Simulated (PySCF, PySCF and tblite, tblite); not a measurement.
# C₇H₅ClO: telling isomers apart by computed NMR, part 2 of 2

PySCF and tblite. Atoms count from 0.

### Step 9. Shieldings, isomer C, conformer 1: PBE0/pcSseg-1

Job settings and geometry (Å):

```
{"job": {"xc": "PBE0", "basis": "pcSseg-1", "kind": "nmr", "pop": false}, "charge": 0, "multiplicity": 1}
O     -1.191381     2.654684    -0.123189
C     -0.709893     1.531570    -0.071843
C     -1.598714     0.371582    -0.024513
C     -1.337256    -0.951008     0.033068
C     -0.085251    -1.626301     0.068815
C      1.161280    -1.098105     0.052851
C      1.521456     0.278944    -0.006645
Cl     3.243338     0.537948    -0.010085
C      0.743992     1.382299    -0.059858
H     -2.639631     0.674885    -0.041397
H     -2.197381    -1.610445     0.057236
H     -0.150706    -2.705838     0.115821
H      1.996703    -1.784444     0.088326
H      1.242766     2.343757    -0.100752
```

What it wrote:

```text
coarse grid: 13416 points
cycle   1  E = -804.3033781664  dE =  1.718e+00  |g| = 8.460e-01  |ddm| = 3.968e+00
cycle   2  E = -801.4606400541  dE =  2.843e+00  |g| = 2.830e+00  |ddm| = 3.329e+00
cycle   3  E = -804.3696269547  dE = -2.909e+00  |g| = 5.406e-01  |ddm| = 3.227e+00
cycle   4  E = -804.4481153577  dE = -7.849e-02  |g| = 2.144e-01  |ddm| = 6.761e-01
cycle   5  E = -804.4526391822  dE = -4.524e-03  |g| = 1.537e-01  |ddm| = 3.316e-01
cycle   6  E = -804.4592853630  dE = -6.646e-03  |g| = 2.474e-02  |ddm| = 1.622e-01
cycle   7  E = -804.4594233012  dE = -1.379e-04  |g| = 8.980e-03  |ddm| = 3.584e-02
cycle   8  E = -804.4594393504  dE = -1.605e-05  |g| = 3.906e-03  |ddm| = 1.437e-02
cycle   9  E = -804.4594430185  dE = -3.668e-06  |g| = 1.330e-03  |ddm| = 5.194e-03
final grid: 128272 points
cycle  10  E = -804.5227696003  dE = -1.542e-05  |g| = 1.301e-02  |ddm| = 4.905e-02
cycle  11  E = -804.5226527197  dE =  1.169e-04  |g| = 2.719e-02  |ddm| = 4.333e-02
cycle  12  E = -804.5228030464  dE = -1.503e-04  |g| = 2.351e-03  |ddm| = 3.274e-02
cycle  13  E = -804.5228041696  dE = -1.123e-06  |g| = 6.510e-04  |ddm| = 3.304e-03
cycle  14  E = -804.5228042633  dE = -9.364e-08  |g| = 2.469e-04  |ddm| = 9.203e-04
cycle  15  E = -804.5228042805  dE = -1.721e-08  |g| = 4.461e-05  |ddm| = 3.374e-04
cycle  16  E = -804.5228042809  dE = -4.252e-10  |g| = 1.290e-05  |ddm| = 7.528e-05
converged SCF energy = -804.5228042809

GIAO shielding tensors (ppm)
atom      isotropic    diamagn.    paramagn.     s11        s22        s33       span
  0 O     -274.642     402.569    -677.212   -803.062   -320.182    299.316   1102.378
  1 C        2.946     246.247    -243.301    -78.455    -12.514     99.808    178.263
  2 C       31.545     253.825    -222.281    -61.980     28.566    128.047    190.027
  3 C       48.110     256.273    -208.163    -71.651     50.794    165.188    236.839
  4 C       47.467     255.553    -208.087    -63.660     44.551    161.510    225.170
  5 C       41.946     251.341    -209.395    -58.539     51.140    133.237    191.776
  6 C       31.009     255.008    -223.999    -73.534     48.896    117.664    191.198
  7 Cl     637.003    1145.296    -508.293    427.025    517.583    966.400    539.375
  8 C       34.455     250.148    -215.693    -46.704     39.867    110.201    156.906
  9 H       24.552      29.725      -5.173     22.410     22.694     28.552      6.141
 10 H       24.612      29.501      -4.889     21.768     23.931     28.138      6.370
 11 H       24.819      29.647      -4.828     21.973     24.232     28.251      6.278
 12 H       24.600      29.743      -5.142     20.544     22.812     30.445      9.902
 13 H       24.253      30.121      -5.869     20.717     21.211     30.830     10.114
```

Wall time 25 s (1 thread of Arm Neoverse V2, shared host).

In short: HOMO -7.25 eV, LUMO -2.73 eV; dipole 4.41 D.

### Step 10. Averages, isomer C: properties at PBE0/pcSseg-1

Job settings and geometry (Å):

```
{"job": {"study": "conf", "smiles": "O=c1ccccc(Cl)c1", "search": {"seed": 4034, "n_embed": 45, "ff_keep": 10, "window": 2.5, "nmax": 6, "temps": [250, 298.15, 350], "t_ref": 298.15, "order": 0.0005}, "level": {"nmr": {"xc": "PBE0", "basis": "pcSseg-1"}}, "kind": "conf"}, "charge": 0, "multiplicity": 1}
O     -1.191381     2.654684    -0.123189
C     -0.709893     1.531570    -0.071843
C     -1.598714     0.371582    -0.024513
C     -1.337256    -0.951008     0.033068
C     -0.085251    -1.626301     0.068815
C      1.161280    -1.098105     0.052851
C      1.521456     0.278944    -0.006645
Cl     3.243338     0.537948    -0.010085
C      0.743992     1.382299    -0.059858
H     -2.639631     0.674885    -0.041397
H     -2.197381    -1.610445     0.057236
H     -0.150706    -2.705838     0.115821
H      1.996703    -1.784444     0.088326
H      1.242766     2.343757    -0.100752
```

What it wrote:

```text
conformer  sym    E(xTB)   E(DFT)   G(298.15 K)  weight  dipole/D
    1     Cs      0.000    0.000    0.000   1.0000    4.407

mean shielding (ppm) by class
class atoms           250 K   298.15 K      350 K
  0 O  0           -274.642   -274.642   -274.642
  1 C  1              2.946      2.946      2.946
  2 C  2             31.545     31.545     31.545
  3 C  3              48.11      48.11      48.11
  4 C  4             47.467     47.467     47.467
  5 C  5             41.946     41.946     41.946
  6 C  6             31.009     31.009     31.009
  7 Cl 7            637.003    637.003    637.003
  8 C  8             34.455     34.455     34.455
  9 H  9             24.552     24.552     24.552
 10 H  10            24.612     24.612     24.612
 11 H  11            24.819     24.819     24.819
 12 H  12              24.6       24.6       24.6
 13 H  13            24.253     24.253     24.253
```

The search (ETKDG and KDG, MMFF94s, GFN2-xTB) embedded 45 structures, kept 1 distinct ones after the force field and 1 after xTB; 1 was carried on (window 2.5 kcal/mol at the search's own energies). Energies: PBE0/pcSseg-1 with D3(BJ).

Conformer by conformer (298 K):

| no. | group | mirror pair | ΔE xTB | ΔE DFT | ΔG | weight (%) | μ (D) | A, B, C (GHz) |
| --- | --- | --- | --- | --- | --- | --- | --- | --- |
| 1 | Cs | no | 0.00 | 0.00 | 0.00 | 100.0 | 4.41 | 2.22, 1.09, 0.73 |

Energies in kcal/mol. ΔG holds xTB vibrations and rotation, symmetry numbers and mirror pairs.

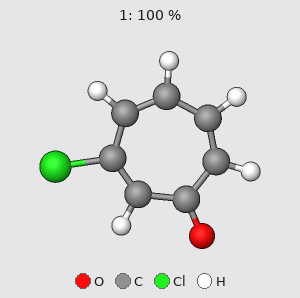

The one conformer.

Shifts against references run at the same level (17O H2O 336.1, 35Cl HCl 950, 1H TMS 31.72, 13C TMS 186.9 ppm of shielding), by class of atoms, at 298 K:

| atoms | environment | average |
| --- | --- | --- |
| C1 | ring carbonyl carbon | 184.0 |
| C6 | aromatic carbon bearing chlorine | 155.9 |
| C2 | aromatic CH | 155.4 |
| C8 | aromatic CH | 152.5 |
| C5 | aromatic CH | 145.0 |
| C4 | aromatic CH | 139.5 |
| C3 | aromatic CH | 138.8 |
| H13 | hydrogen on an aromatic CH | 7.46 |
| H9 | hydrogen on an aromatic CH | 7.16 |
| H12 | hydrogen on an aromatic CH | 7.12 |
| H10 | hydrogen on an aromatic CH | 7.11 |
| H11 | hydrogen on an aromatic CH | 6.90 |
| O0 | carbonyl oxygen | 610.7 |
| Cl7 | chlorine bonded to C | 313 |

Effective distances for nuclear Overhauser effects, ⟨r⁻⁶⟩^(−1/6) over all pairs of two classes (Å): H10···H11 2.32; H9···H10 2.33; H11···H12 2.34.

### Step 11. Shieldings, isomer C, conformer 1: wB97X/pcSseg-1 in tetrahydrofuran

The job, as its differences from that of step 9:

```diff
@@ -1,2 +1,2 @@
-{"job": {"xc": "PBE0", "basis": "pcSseg-1", "kind": "nmr", "pop": false}, "charge": 0, "multiplicity": 1}
+{"job": {"xc": "wB97X", "basis": "pcSseg-1", "solvent": "tetrahydrofuran", "grid": 1, "kind": "nmr", "pop": false}, "charge": 0, "multiplicity": 1}
 O     -1.191381     2.654684    -0.123189
```

What it wrote:

```text
final grid: 60120 points
cycle   1  E = -804.7974709871  dE =  2.165e+00  |g| = 9.172e-01  |ddm| = 3.877e+00
cycle   2  E = -804.6753574228  dE =  1.221e-01  |g| = 1.294e+00  |ddm| = 2.675e+00
cycle   3  E = -804.9851144340  dE = -3.098e-01  |g| = 6.827e-02  |ddm| = 1.732e+00
cycle   4  E = -804.9866685311  dE = -1.554e-03  |g| = 4.637e-02  |ddm| = 1.579e-01
cycle   5  E = -804.9872651742  dE = -5.966e-04  |g| = 1.390e-02  |ddm| = 6.373e-02
cycle   6  E = -804.9873856530  dE = -1.205e-04  |g| = 6.256e-03  |ddm| = 3.796e-02
cycle   7  E = -804.9874219638  dE = -3.631e-05  |g| = 3.010e-03  |ddm| = 1.904e-02
cycle   8  E = -804.9874317265  dE = -9.763e-06  |g| = 8.562e-04  |ddm| = 1.172e-02
cycle   9  E = -804.9874327438  dE = -1.017e-06  |g| = 3.096e-04  |ddm| = 3.513e-03
cycle  10  E = -804.9874328150  dE = -7.112e-08  |g| = 1.250e-04  |ddm| = 7.250e-04
cycle  11  E = -804.9874328269  dE = -1.190e-08  |g| = 5.154e-05  |ddm| = 3.239e-04
cycle  12  E = -804.9874328279  dE = -1.055e-09  |g| = 1.926e-05  |ddm| = 1.381e-04
cycle  13  E = -804.9874328282  dE = -2.708e-10  |g| = 8.391e-06  |ddm| = 5.826e-05
converged SCF energy = -804.9874328282

GIAO shielding tensors (ppm)
atom      isotropic    diamagn.    paramagn.     s11        s22        s33       span
  0 O     -193.357     405.316    -598.673   -633.297   -255.643    308.869    942.166
  1 C       -0.508     247.832    -248.340    -77.491    -30.046    106.012    183.503
  2 C       36.506     254.553    -218.047    -57.855     35.158    132.216    190.072
  3 C       44.459     256.611    -212.151    -80.048     42.891    170.535    250.583
  4 C       46.155     255.750    -209.596    -69.621     40.632    167.453    237.074
  5 C       43.647     252.128    -208.481    -61.083     53.073    138.950    200.033
  6 C       31.355     255.482    -224.128    -81.972     54.283    121.753    203.725
  7 Cl     664.398    1145.757    -481.359    442.234    546.118   1004.842    562.608
  8 C       39.612     251.484    -211.871    -42.909     46.650    115.097    158.006
  9 H       24.523      29.636      -5.113     21.971     23.128     28.470      6.500
 10 H       24.140      29.019      -4.879     21.207     23.594     27.619      6.412
 11 H       24.382      29.128      -4.747     21.331     23.862     27.953      6.622
 12 H       24.403      29.465      -5.063     20.149     22.847     30.212     10.063
 13 H       24.313      30.084      -5.770     20.380     21.604     30.957     10.577
```

Wall time 28 s (1 thread of Arm Neoverse V2, shared host).

This run: HOMO -9.24 eV, LUMO -0.51 eV; dipole 5.84 D.

### Step 12. Single-point energy, isomer C, conformer 1: LC-wPBE/def2-SVP in tetrahydrofuran

The job, as its differences from that of step 11:

```diff
@@ -1,2 +1,2 @@
-{"job": {"xc": "wB97X", "basis": "pcSseg-1", "solvent": "tetrahydrofuran", "grid": 1, "kind": "nmr", "pop": false}, "charge": 0, "multiplicity": 1}
+{"job": {"xc": "LC-wPBE", "basis": "def2-SVP", "solvent": "tetrahydrofuran", "kind": "sp"}, "charge": 0, "multiplicity": 1}
 O     -1.191381     2.654684    -0.123189
```

What it wrote:

```text
coarse grid: 13416 points
cycle   1  E = -804.0202565813  dE =  2.168e+00  |g| = 9.395e-01  |ddm| = 4.775e+00
cycle   2  E = -803.9086853016  dE =  1.116e-01  |g| = 1.288e+00  |ddm| = 3.140e+00
cycle   3  E = -804.2267692125  dE = -3.181e-01  |g| = 7.072e-02  |ddm| = 2.002e+00
cycle   4  E = -804.2287039492  dE = -1.935e-03  |g| = 4.618e-02  |ddm| = 1.968e-01
cycle   5  E = -804.2294064035  dE = -7.025e-04  |g| = 1.574e-02  |ddm| = 8.176e-02
cycle   6  E = -804.2295823538  dE = -1.760e-04  |g| = 7.067e-03  |ddm| = 4.841e-02
cycle   7  E = -804.2296387498  dE = -5.640e-05  |g| = 3.329e-03  |ddm| = 3.055e-02
cycle   8  E = -804.2296504176  dE = -1.167e-05  |g| = 9.579e-04  |ddm| = 1.436e-02
cycle   9  E = -804.2296516861  dE = -1.268e-06  |g| = 3.375e-04  |ddm| = 4.713e-03
final grid: 128272 points
cycle  10  E = -804.3647062743  dE = -2.405e-05  |g| = 3.443e-03  |ddm| = 2.987e-02
cycle  11  E = -804.3647066657  dE = -3.914e-07  |g| = 3.648e-03  |ddm| = 8.554e-03
cycle  12  E = -804.3647092833  dE = -2.618e-06  |g| = 5.133e-04  |ddm| = 4.332e-03
cycle  13  E = -804.3647093394  dE = -5.610e-08  |g| = 1.498e-04  |ddm| = 6.840e-04
cycle  14  E = -804.3647093468  dE = -7.345e-09  |g| = 4.163e-05  |ddm| = 3.843e-04
cycle  15  E = -804.3647093475  dE = -7.312e-10  |g| = 1.765e-05  |ddm| = 9.717e-05
converged SCF energy = -804.3647093475
```

Run time: 11 s. Hardware: 1 thread of Arm Neoverse V2, shared host.

This run: HOMO -9.41 eV, LUMO -0.32 eV; dipole 5.42 D.

### Step 13. Averages, isomer C: properties at wB97X/pcSseg-1 in tetrahydrofuran

The job, as its differences from that of step 10:

```diff
@@ -1,2 +1,2 @@
-{"job": {"study": "conf", "smiles": "O=c1ccccc(Cl)c1", "search": {"seed": 4034, "n_embed": 45, "ff_keep": 10, "window": 2.5, "nmax": 6, "temps": [250, 298.15, 350], "t_ref": 298.15, "order": 0.0005}, "level": {"nmr": {"xc": "PBE0", "basis": "pcSseg-1"}}, "kind": "conf"}, "charge": 0, "multiplicity": 1}
+{"job": {"study": "conf", "smiles": "O=c1ccccc(Cl)c1", "search": {"seed": 4034, "n_embed": 45, "ff_keep": 10, "window": 2.5, "nmax": 6, "temps": [250, 298.15, 350], "t_ref": 298.15, "order": 0.0005}, "level": {"nmr": {"xc": "wB97X", "basis": "pcSseg-1", "solvent": "tetrahydrofuran", "grid": 1}, "sp": {"xc": "LC-wPBE", "basis": "def2-SVP", "solvent": "tetrahydrofuran"}, "change": "wB97X/pcSseg-1; solvent tetrahydrofuran; energies LC-wPBE/def2-SVP; grid level 1"}, "kind": "conf"}, "charge": 0, "multiplicity": 1}
 O     -1.191381     2.654684    -0.123189
```

What it wrote:

```text
conformer  sym    E(xTB)   E(DFT)   G(298.15 K)  weight  dipole/D
    1     Cs      0.000    0.000    0.000   1.0000    5.420

mean shielding (ppm) by class
class atoms           250 K   298.15 K      350 K
  0 O  0           -193.357   -193.357   -193.357
  1 C  1             -0.508     -0.508     -0.508
  2 C  2             36.506     36.506     36.506
  3 C  3             44.459     44.459     44.459
  4 C  4             46.154     46.154     46.154
  5 C  5             43.647     43.647     43.647
  6 C  6             31.355     31.355     31.355
  7 Cl 7            664.398    664.398    664.398
  8 C  8             39.612     39.612     39.612
  9 H  9             24.523     24.523     24.523
 10 H  10             24.14      24.14      24.14
 11 H  11            24.382     24.382     24.382
 12 H  12            24.403     24.403     24.403
 13 H  13            24.314     24.314     24.314
```

Against the first level, at 298 K (shieldings, ppm; largest changes first):

| atoms | PBE0/pcSseg-1 | wB97X/pcSseg-1 in tetrahydrofuran | change |
| --- | --- | --- | --- |
| O0 | -274.6 | -193.4 | +81.3 |
| Cl7 | 637 | 664 | +27 |
| C8 | 34.5 | 39.6 | +5.2 |
| C2 | 31.5 | 36.5 | +5.0 |
| C3 | 48.1 | 44.5 | -3.7 |
| C1 | 2.9 | -0.5 | -3.5 |
| C5 | 41.9 | 43.6 | +1.7 |
| C4 | 47.5 | 46.2 | -1.3 |
| H10 | 24.61 | 24.14 | -0.47 |
| H11 | 24.82 | 24.38 | -0.44 |

Weights: from PBE0/pcSseg-1 energies 1: 100 %; from LC-wPBE/def2-SVP in tetrahydrofuran energies 1: 100 % (with a dispersion term where the level has one and the same thermal terms, so they don't follow from the SCF energies alone).

### Step 14. Assigning the signals

Job settings and geometry (Å):

```
{"job": {"study": "set", "relation": "regioisomers", "members": [{"smiles": "[O:1]=[c:2]1[cH:3][cH:4][cH:5][c:6]([Cl:7])[cH:8][cH:9]1"}, {"smiles": "[O:1]=[c:2]1[cH:3][cH:4][cH:5][cH:6][cH:7][c:8]1[Cl:9]"}, {"smiles": "[O:1]=[c:2]1[cH:3][cH:4][cH:5][cH:6][c:7]([Cl:8])[cH:9]1"}], "charge": 0, "search": {"seed": 4034, "n_embed": 45, "ff_keep": 10, "window": 2.5, "nmax": 6, "temps": [250, 298.15, 350], "t_ref": 298.15, "order": 0.0005}, "level": {"nmr": {"xc": "PBE0", "basis": "pcSseg-1"}}, "dp4": {"C": [2.5, 10], "H": [0.15, 10]}, "second_levels": [{"nmr": {"xc": "wB97X", "basis": "pcSseg-1", "solvent": "tetrahydrofuran", "grid": 1}, "wide": true, "sp": {"xc": "LC-wPBE", "basis": "def2-SVP", "solvent": "tetrahydrofuran"}, "change": "wB97X/pcSseg-1; solvent tetrahydrofuran; energies LC-wPBE/def2-SVP; grid level 1"}], "kind": "set"}, "charge": 0, "multiplicity": 1}
O     -2.650756    -1.278812    -0.006789
C     -1.554256    -0.734819    -0.005131
C     -1.470387     0.717294    -0.125318
C     -0.405639     1.549559    -0.152155
C      0.980659     1.262045    -0.069711
C      1.569732     0.044459     0.060986
Cl     3.302971     0.015340     0.134956
C      0.958840    -1.239248     0.147684
C     -0.350297    -1.559358     0.118375
H     -2.454303     1.165476    -0.204773
H     -0.625937     2.605931    -0.252236
H      1.638519     2.119686    -0.116928
H      1.661903    -2.057207     0.250063
H     -0.601727    -2.610820     0.198812
```

What it wrote:

```text
isomer  G rel   conformers  SMILES
A     0.000      1   O=c1cccc(Cl)cc1
B     0.455      1   O=c1cccccc1Cl
C     0.213      1   O=c1ccccc(Cl)c1

signals of isomer C at the second level: probabilities [0.96249, 0.0, 0.0375]
```

The 3 candidates (regioisomers), with energies and dipoles from their ensembles above, at 298 K; shieldings at PBE0/pcSseg-1:

| isomer | SMILES | conformers | ΔE | ΔG | μ rms (D) |
| --- | --- | --- | --- | --- | --- |
| A | O=c1cccc(Cl)cc1 | 1 | 0.00 | 0.00 | 3.13 |
| B | O=c1cccccc1Cl | 1 | 0.30 | 0.46 | 5.22 |
| C | O=c1ccccc(Cl)c1 | 1 | 0.26 | 0.21 | 4.41 |

Energies in kcal/mol.

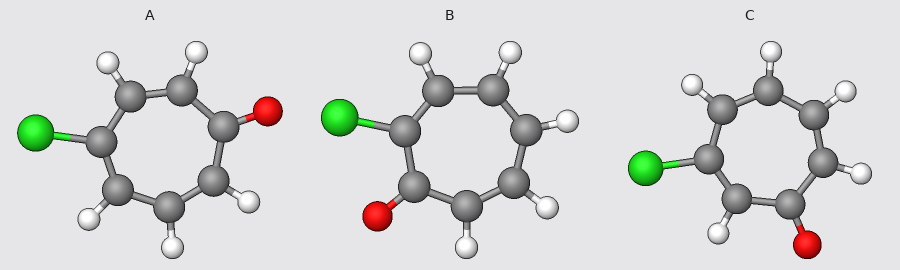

The leading conformer of each candidate.

The signals of isomer C, computed at a second level (wB97X/pcSseg-1 in tetrahydrofuran), stand in for a spectrum. The test takes 7 C values, 5 H values (hydrogens on carbon alone). Each candidate's shieldings are matched to them as sorted lists by a straight-line fit, or by a shift alone where signals are few or close (slope 1; a small slope inflates the errors), and the errors are weighed by Student-t tails (C: width 2.5 ppm, H: width 0.15 ppm).

| candidate | C slope | C mean error | C largest | H slope | H mean error | H largest | P(C) | P(H) | P(all) |
| --- | --- | --- | --- | --- | --- | --- | --- | --- | --- |
| A | 1.02 | 2.0 | 5.1 | 1.00 | 0.04 | 0.10 | 96.0 | 51.1 | 96.2 |
| B | 0.96 | 4.3 | 15.2 | 1.00 | 0.14 | 0.34 | 0.0 | 0.7 | 0.0 |
| C | 0.92 | 2.8 | 4.6 | 1.00 | 0.04 | 0.10 | 4.0 | 48.2 | 3.8 |

Errors in ppm, probabilities in per cent.

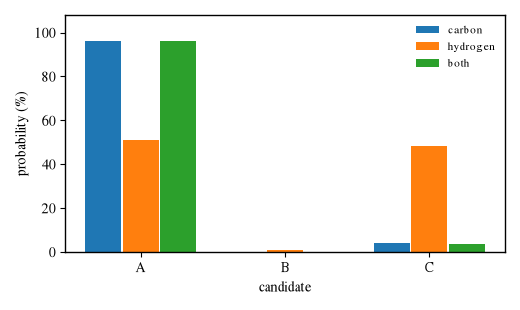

Probabilities for the signals of isomer C.

### Step 15. Summary of results

This closing draws on all 2 parts.

| quantity | value |
| --- | --- |
| conformers, isomer A | 1; the first in weight is no. 1 (Cs), 100 % at 298 K |
| root-mean-square dipole, isomer A | 3.13 D |
| averaged 13C shifts, isomer A (PBE0/pcSseg-1) | 187.3, 154.7, 152.5, 152.4, 142.2, 140.1, 138.1 ppm |
| averaged 1H shifts, isomer A (PBE0/pcSseg-1) | 7.26, 7.21, 7.12, 7.11, 7.06 ppm |
| conformers, isomer B | 1; the first in weight is no. 1 (Cs), 100 % at 298 K |
| root-mean-square dipole, isomer B | 5.22 D |
| averaged 13C shifts, isomer B (PBE0/pcSseg-1) | 180.5, 168.2, 148.5, 140.2, 139.9, 139.0, 138.0 ppm |
| averaged 1H shifts, isomer B (PBE0/pcSseg-1) | 7.93, 7.43, 7.34, 7.16, 7.07 ppm |
| conformers, isomer C | 1; the first in weight is no. 1 (Cs), 100 % at 298 K |
| root-mean-square dipole, isomer C | 4.41 D |
| averaged 13C shifts, isomer C (PBE0/pcSseg-1) | 184.0, 155.9, 155.4, 152.5, 145.0, 139.5, 138.8 ppm |
| averaged 1H shifts, isomer C (PBE0/pcSseg-1) | 7.46, 7.16, 7.12, 7.11, 6.90 ppm |
| lowest in free energy | A, B, C, within 0.5 kcal/mol of one another |
| signals of C (wB97X/pcSseg-1 in tetrahydrofuran) | best fit A, 96 % |

**Reading.** The search found one conformer for isomer A in the window, so the averages are its own values. The search found one conformer for isomer B in the window, so the averages are its own values. The search found one conformer for isomer C in the window, so the averages are its own values. Going from PBE0/pcSseg-1 to wB97X/pcSseg-1 in tetrahydrofuran moves O0 of isomer C most, by 81.3 ppm of raw shielding. The test prefers A (96 %) although the signals are those of C. The stand-in spectrum is computed, so it shares geometries and errors with the candidates; a measured one would test harder.
